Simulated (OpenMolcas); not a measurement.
## Single-point calculation, with input and output: WCl3O (part 2 of 3)

The same run, continued: WCl3O, multiplicity 2, SMILES [O]=[W]([Cl])([Cl])[Cl]; NEVPT2/ANO-R1, sfX2C (OpenMolcas 26.06). The geometry comes from this level: GFN2-xTB.

Geometry of the input (Å):
```
W  0.0000  0.0000  0.0000
O  0.0000  0.0000  1.6712
Cl 1.6279  0.0000  -1.4060
Cl -1.4056  1.6180  -0.6868
Cl -1.4079  -1.6153  -0.6887
```

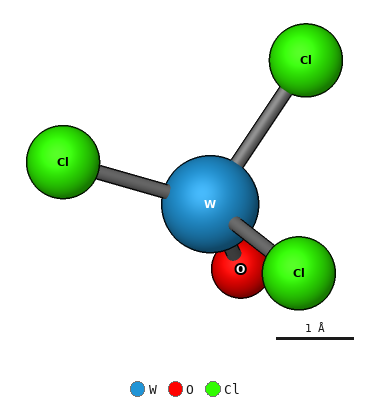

The input geometry (ball-and-stick view, seen at a tilt). Sticks mark near contacts.

### Log, continued
```
      ************************************************************************************************************************
      *                                                    Final results                                                     *
      ************************************************************************************************************************

++    Final optimization conditions:
      ------------------------------

      Average CI energy                          -17596.52020643
      RASSCF energy for state  1                 -17596.52020643
      Super-CI energy                                -0.00000000
      RASSCF energy change                            0.00000000
      Max change in MO coefficients               6.772E-05
      Max non-diagonal density matrix element     7.398E-05
      Maximum BLB matrix element                 -2.793E-06
      (orbital pair  65, 121 in symmetry   1)
      Norm of electronic gradient            8.620E-06
--

      Final state energy(ies):
      ------------------------

::    RASSCF root number  1 Total energy: -17596.52020643

++    Molecular orbitals:
      -------------------

      Pseudonatural active orbitals and approximate occupation numbers

      MOLECULAR ORBITALS FOR SYMMETRY SPECIES 1: a

      INDEX  ENERGY  OCCUPATION COEFFICIENTS ...
          1-2568.6027    2.0000
                 1 W1     1s     ( 1.0000)
          2 -448.5901    2.0000
                 2 W1     2s     ( 0.9911)   3 W1     3s     (-0.1325)
          3 -393.4259    2.0000
                 8 W1     2px    (-0.2508)  18 W1     2pz    ( 0.9677)
          4 -393.4251    2.0000
                13 W1     2py    ( 0.9997)
          5 -393.4248    2.0000
                 8 W1     2px    ( 0.9677)  18 W1     2pz    ( 0.2508)
          6 -105.6955    2.0000
                 2 W1     2s     ( 0.1329)   3 W1     3s     ( 0.9881)
          7 -105.2430    2.0000
                71 CL3    1s     ( 0.9987)
          8 -105.2053    2.0000
               107 CL5    1s     ( 0.9987)
          9 -105.2053    2.0000
                89 CL4    1s     ( 0.9987)
         10  -88.9986    2.0000
                 9 W1     3px    (-0.2463)  19 W1     3pz    ( 0.9679)
         11  -88.9950    2.0000
                14 W1     3py    ( 0.9987)
         12  -88.9942    2.0000
                 9 W1     3px    ( 0.9679)  19 W1     3pz    ( 0.2463)
         13  -69.1190    2.0000
                31 W1     3d0    ( 0.9513)  35 W1     3d1+   (-0.2382)  39 W1     3d2+   ( 0.1952)
         14  -69.1178    2.0000
                23 W1     3d2-   (-0.1235)  27 W1     3d1-   ( 0.9922)
         15  -69.1174    2.0000
                31 W1     3d0    ( 0.2761)  35 W1     3d1+   ( 0.9403)  39 W1     3d2+   (-0.1985)
         16  -69.1169    2.0000
                31 W1     3d0    ( 0.1363)  35 W1     3d1+   (-0.2427)  39 W1     3d2+   (-0.9604)
         17  -69.1147    2.0000
                23 W1     3d2-   ( 0.9922)  27 W1     3d1-   ( 0.1235)
         18  -23.1034    2.0000
                 4 W1     4s     ( 0.9969)
         19  -20.6605    2.0000
                57 O2     1s     ( 1.0000)
         20  -17.5099    2.0000
                10 W1     4px    (-0.2914)  20 W1     4pz    ( 0.9556)
         21  -17.5034    2.0000
                15 W1     4py    (-0.9990)
         22  -17.5020    2.0000
                10 W1     4px    ( 0.9556)  20 W1     4pz    ( 0.2914)
         23  -10.6635    2.0000
                72 CL3    2s     ( 0.9987)
         24  -10.6219    2.0000
               108 CL5    2s     (-0.9955)
         25  -10.6218    2.0000
                90 CL4    2s     (-0.9955)
         26  -10.1571    2.0000
                32 W1     4d0    ( 0.9361)  36 W1     4d1+   (-0.2974)  40 W1     4d2+   ( 0.1870)
         27  -10.1546    2.0000
                24 W1     4d2-   ( 0.1835)  28 W1     4d1-   (-0.9829)
         28  -10.1539    2.0000
                32 W1     4d0    ( 0.3489)  36 W1     4d1+   ( 0.8489)  40 W1     4d2+   (-0.3968)
         29  -10.1526    2.0000
                36 W1     4d1+   (-0.4368)  40 W1     4d2+   (-0.8985)
         30  -10.1483    2.0000
                24 W1     4d2-   (-0.9829)  28 W1     4d1-   (-0.1835)
         31   -8.0648    2.0000
                75 CL3    2px    (-0.7342)  81 CL3    2pz    ( 0.6789)
         32   -8.0622    2.0000
                78 CL3    2py    (-1.0000)
         33   -8.0619    2.0000
                75 CL3    2px    ( 0.6789)  81 CL3    2pz    ( 0.7342)
         34   -8.0233    2.0000
               111 CL5    2px    (-0.6181) 114 CL5    2py    (-0.7134) 117 CL5    2pz    (-0.3298)
         35   -8.0233    2.0000
                93 CL4    2px    ( 0.6171)  96 CL4    2py    (-0.7146)  99 CL4    2pz    ( 0.3289)
         36   -8.0207    2.0000
               111 CL5    2px    (-0.4612) 117 CL5    2pz    ( 0.8870)
         37   -8.0207    2.0000
                93 CL4    2px    (-0.4604)  99 CL4    2pz    ( 0.8875)
         38   -8.0205    2.0000
               111 CL5    2px    ( 0.6365) 114 CL5    2py    (-0.7006) 117 CL5    2pz    ( 0.3226)
         39   -8.0205    2.0000
                93 CL4    2px    ( 0.6380)  96 CL4    2py    ( 0.6993)  99 CL4    2pz    ( 0.3223)
         40   -3.5969    2.0000
                 5 W1     5s     ( 0.9963)
         41   -2.1330    2.0000
                21 W1     5pz    ( 0.9506)  58 O2     2s     ( 0.1267)
         42   -2.0942    2.0000
                11 W1     5px    ( 0.9763)
         43   -2.0894    2.0000
                16 W1     5py    ( 0.9867)
         44   -1.9785    2.0000
                49 W1     4f0    (-0.9292)  51 W1     4f1+   ( 0.3246)  53 W1     4f2+   (-0.1537)
         45   -1.9779    2.0000
                45 W1     4f2-   (-0.3966)  47 W1     4f1-   ( 0.9167)
         46   -1.9774    2.0000
                49 W1     4f0    ( 0.3544)  51 W1     4f1+   ( 0.8408)  53 W1     4f2+   (-0.3546)  55 W1     4f3+   ( 0.1990)

         47   -1.9753    2.0000
                43 W1     4f3-   ( 0.3093)  45 W1     4f2-   (-0.8678)  47 W1     4f1-   (-0.3885)
         48   -1.9734    2.0000
                51 W1     4f1+   (-0.4296)  53 W1     4f2+   (-0.8457)  55 W1     4f3+   ( 0.3159)
         49   -1.9695    2.0000
                43 W1     4f3-   ( 0.9499)  45 W1     4f2-   ( 0.2988)
         50   -1.9694    2.0000
                53 W1     4f2+   (-0.3671)  55 W1     4f3+   (-0.9272)
         51   -1.2669    2.0000
                21 W1     5pz    (-0.1793)  58 O2     2s     ( 0.8920)  64 O2     2pz    ( 0.1668)
         52   -1.1391    2.0000
                21 W1     5pz    ( 0.1015)  58 O2     2s     (-0.1213)  73 CL3    3s     ( 0.8994)
         53   -1.0959    2.0000
                73 CL3    3s     ( 0.1356)  91 CL4    3s     (-0.6432) 109 CL5    3s     (-0.6442)
         54   -1.0854    2.0000
                25 W1     5d2-   ( 0.1085)  91 CL4    3s     (-0.6617) 109 CL5    3s     ( 0.6608)
         55   -0.5934    2.0000
                 5 W1     5s     (-0.1110)   6 W1     6s     ( 0.1118)  37 W1     5d1+   (-0.1859)  41 W1     5d2+   ( 0.1455)
                73 CL3    3s     (-0.2249)  76 CL3    3px    (-0.6134)  82 CL3    3pz    ( 0.5758)
         56   -0.5490    2.0000
                 6 W1     6s     (-0.1561)  11 W1     5px    (-0.1024)  33 W1     5d0    ( 0.1723)  37 W1     5d1+   (-0.1707)
                76 CL3    3px    (-0.3969)  82 CL3    3pz    (-0.1666)  91 CL4    3s     ( 0.1521)  94 CL4    3px    (-0.1909)
                97 CL4    3py    ( 0.4527) 100 CL4    3pz    (-0.1473) 109 CL5    3s     ( 0.1523) 112 CL5    3px    (-0.1922)
               115 CL5    3py    (-0.4529) 118 CL5    3pz    (-0.1481)
         57   -0.5438    2.0000
                25 W1     5d2-   (-0.3448)  79 CL3    3py    (-0.6572)  94 CL4    3px    ( 0.1415)  97 CL4    3py    (-0.2547)
               100 CL4    3pz    ( 0.2362) 112 CL5    3px    (-0.1440) 115 CL5    3py    (-0.2541) 118 CL5    3pz    (-0.2362)

         58   -0.5409    2.0000
                41 W1     5d2+   (-0.1684)  76 CL3    3px    (-0.4597)  82 CL3    3pz    (-0.5217)  94 CL4    3px    ( 0.3646)
                97 CL4    3py    (-0.1173) 112 CL5    3px    ( 0.3634) 115 CL5    3py    ( 0.1150)
         59   -0.5346    2.0000
                16 W1     5py    (-0.1243)  17 W1     6py    ( 0.1139)  25 W1     5d2-   (-0.1476)  29 W1     5d1-   (-0.2016)
                79 CL3    3py    ( 0.4906)  91 CL4    3s     (-0.1203)  94 CL4    3px    ( 0.4221)  97 CL4    3py    (-0.2787)
               109 CL5    3s     ( 0.1202) 112 CL5    3px    (-0.4228) 115 CL5    3py    (-0.2778)
         60   -0.5201    2.0000
                33 W1     5d0    ( 0.1058)  41 W1     5d2+   ( 0.1683)  76 CL3    3px    (-0.1698)  82 CL3    3pz    (-0.1996)
                94 CL4    3px    (-0.3772)  97 CL4    3py    (-0.3650) 100 CL4    3pz    (-0.2892) 112 CL5    3px    (-0.3767)
               115 CL5    3py    ( 0.3660) 118 CL5    3pz    (-0.2886)
         61   -0.4835    2.0000
                76 CL3    3px    ( 0.2221)  82 CL3    3pz    ( 0.3582)  94 CL4    3px    ( 0.2576) 100 CL4    3pz    (-0.5511)
               112 CL5    3px    ( 0.2576) 118 CL5    3pz    (-0.5517)
         62   -0.4685    2.0000
                79 CL3    3py    ( 0.3489)  94 CL4    3px    (-0.1485)  97 CL4    3py    ( 0.1254) 100 CL4    3pz    ( 0.6248)
               112 CL5    3px    ( 0.1485) 115 CL5    3py    ( 0.1259) 118 CL5    3pz    (-0.6242)
         63   -0.4499    2.0000
                79 CL3    3py    (-0.2251)  94 CL4    3px    ( 0.4621)  97 CL4    3py    ( 0.5261) 112 CL5    3px    (-0.4613)
               115 CL5    3py    ( 0.5268)
         64   -0.5836    1.9526
                11 W1     5px    ( 0.1214)  37 W1     5d1+   (-0.3517)  60 O2     2px    (-0.8007)  64 O2     2pz    ( 0.1271)

         65   -0.5727    1.9383
                16 W1     5py    (-0.1084)  29 W1     5d1-   ( 0.4048)  62 O2     2py    ( 0.7900)
         66   -0.6644    1.9607
                 5 W1     5s     ( 0.1498)  21 W1     5pz    ( 0.2277)  33 W1     5d0    (-0.3918)  34 W1     6d0    ( 0.1154)
                60 O2     2px    ( 0.1387)  64 O2     2pz    ( 0.8184)
         67   -0.1747    1.0007
                37 W1     5d1+   ( 0.2067)  41 W1     5d2+   ( 0.9421)  42 W1     6d2+   (-0.1035)  60 O2     2px    (-0.1206)
                82 CL3    3pz    (-0.1761)  94 CL4    3px    ( 0.2422)  97 CL4    3py    ( 0.1517) 112 CL5    3px    ( 0.2418)
               115 CL5    3py    (-0.1520)
         68    0.9754    0.0025
                16 W1     5py    (-0.1205)  17 W1     6py    (-0.1698)  29 W1     5d1-   (-0.6152)  62 O2     2py    ( 0.2223)
                63 O2     3py    ( 1.1078)  79 CL3    3py    (-0.1036)
         69    0.5022    0.0392
                 7 W1     7s     ( 0.1557)  21 W1     5pz    (-0.1087)  33 W1     5d0    (-0.8196)  34 W1     6d0    ( 0.2173)
                58 O2     2s     ( 0.3317)  64 O2     2pz    (-0.5965)  65 O2     3pz    ( 0.3590)  76 CL3    3px    (-0.1538)

         70    0.2200    0.0595
                17 W1     6py    (-0.1626)  29 W1     5d1-   (-0.7708)  62 O2     2py    ( 0.6203)  63 O2     3py    (-0.2540)
                79 CL3    3py    (-0.1181) 100 CL4    3pz    ( 0.1156) 118 CL5    3pz    (-0.1151)
         71    0.3265    0.0466
                12 W1     6px    (-0.2130)  33 W1     5d0    (-0.1141)  37 W1     5d1+   (-0.6598)  41 W1     5d2+   ( 0.1388)
                60 O2     2px    ( 0.5592)  61 O2     3px    (-0.3620)  64 O2     2pz    (-0.1163)  76 CL3    3px    ( 0.1722)
                94 CL4    3px    ( 0.1069) 112 CL5    3px    ( 0.1072)
         72    0.0484    0.0000
                17 W1     6py    (-0.2194)  25 W1     5d2-   (-0.9324)  79 CL3    3py    ( 0.3935)  91 CL4    3s     (-0.1789)
                97 CL4    3py    ( 0.2864) 100 CL4    3pz    (-0.1838) 109 CL5    3s     ( 0.1783) 115 CL5    3py    ( 0.2859)
               118 CL5    3pz    ( 0.1839)
         73    0.0985    0.0000
                 5 W1     5s     (-0.3117)   6 W1     6s     (-0.2234)  59 O2     3s     ( 0.3935)  74 CL3    4s     ( 0.6864)
                91 CL4    3s     (-0.1177)  92 CL4    4s     ( 0.2635) 109 CL5    3s     (-0.1178) 110 CL5    4s     ( 0.2640)

--

      Von Neumann Entropy (Root   1) =  1.00598

      Mulliken population analysis for root number:  1
      -----------------------------------------------

++    Molecular charges:
      ------------------

      Mulliken charges per centre and basis function type
      ---------------------------------------------------

                W1      O2      CL3     CL4     CL5
      1s       2.0000  2.0001  2.0000  2.0000  2.0000
      2s       2.0000  1.7966  2.0002  2.0001  2.0001
      2px      2.0000  1.4737  2.0000  2.0000  2.0000
      2pz      2.0000  1.5055  2.0000  2.0000  2.0000
      2py      2.0000  1.3927  2.0000  2.0000  2.0000
      3s       2.0000  0.0041  1.8675  1.8909  1.8909
      3px      2.0000  0.0326  1.7698  1.7724  1.7720
      3pz      2.0000  0.0082  1.7420  1.8273  1.8271
      3py      2.0000  0.0299  1.7854  1.7241  1.7248
      4s       2.0000  0.0000  0.0061  0.0077  0.0076
      3d2+     2.0000  0.0006  0.0058  0.0098  0.0098
      3d1+     2.0000  0.0085  0.0121  0.0051  0.0051
      3d0      2.0000  0.0078  0.0101  0.0038  0.0038
      3d1-     2.0000  0.0090  0.0057  0.0057  0.0057
      3d2-     2.0000  0.0002  0.0064  0.0110  0.0110
      4px      2.0000  0.0000  0.0013  0.0030  0.0030
      4pz      2.0000  0.0000  0.0052  0.0047  0.0047
      4py      2.0000  0.0000  0.0056  0.0015  0.0015
      5s       1.9967  0.0000  0.0000  0.0000  0.0000
      4d2+     2.0000  0.0000  0.0000  0.0000  0.0000
      4d1+     2.0000  0.0000  0.0000  0.0000  0.0000
      4d0      2.0000  0.0000  0.0000  0.0000  0.0000
      4d1-     2.0000  0.0000  0.0000  0.0000  0.0000
      4d2-     2.0000  0.0000  0.0000  0.0000  0.0000
      5px      1.9858  0.0000  0.0000  0.0000  0.0000
      5pz      1.9723  0.0000  0.0000  0.0000  0.0000
      5py      1.9881  0.0000  0.0000  0.0000  0.0000
      6s       0.3687  0.0000  0.0000  0.0000  0.0000
      4f3+     1.9999  0.0000  0.0000  0.0000  0.0000
      4f2+     1.9999  0.0000  0.0000  0.0000  0.0000
      4f1+     1.9998  0.0000  0.0000  0.0000  0.0000
      4f0      1.9994  0.0000  0.0000  0.0000  0.0000
      4f1-     1.9998  0.0000  0.0000  0.0000  0.0000
      4f2-     1.9999  0.0000  0.0000  0.0000  0.0000
      4f3-     1.9999  0.0000  0.0000  0.0000  0.0000
      5d2+     1.0793  0.0000  0.0000  0.0000  0.0000
      5d1+     0.7054  0.0000  0.0000  0.0000  0.0000
      5d0      0.6476  0.0000  0.0000  0.0000  0.0000
      5d1-     0.6748  0.0000  0.0000  0.0000  0.0000
      5d2-     0.4984  0.0000  0.0000  0.0000  0.0000
      6px      0.2381  0.0000  0.0000  0.0000  0.0000
      6pz      0.1808  0.0000  0.0000  0.0000  0.0000
      6py      0.2013  0.0000  0.0000  0.0000  0.0000
      7s       0.0654  0.0000  0.0000  0.0000  0.0000
      5f3+     0.0151  0.0000  0.0000  0.0000  0.0000
      5f2+     0.0120  0.0000  0.0000  0.0000  0.0000
      5f1+     0.0437  0.0000  0.0000  0.0000  0.0000
      5f0      0.0289  0.0000  0.0000  0.0000  0.0000
      5f1-     0.0328  0.0000  0.0000  0.0000  0.0000
      5f2-     0.0210  0.0000  0.0000  0.0000  0.0000
      5f3-     0.0197  0.0000  0.0000  0.0000  0.0000
      6d2+     0.0450  0.0000  0.0000  0.0000  0.0000
      6d1+     0.0195  0.0000  0.0000  0.0000  0.0000
      6d0      0.0990  0.0000  0.0000  0.0000  0.0000
```

Cost: the OpenMolcas run behind this (5 atoms in its input) needed 46 s of wall time on one thread of Intel Xeon 6975P-C (Granite Rapids). The command was `pymolcas step10.input > step10.log`. The host was shared with other jobs, which can slow a run.
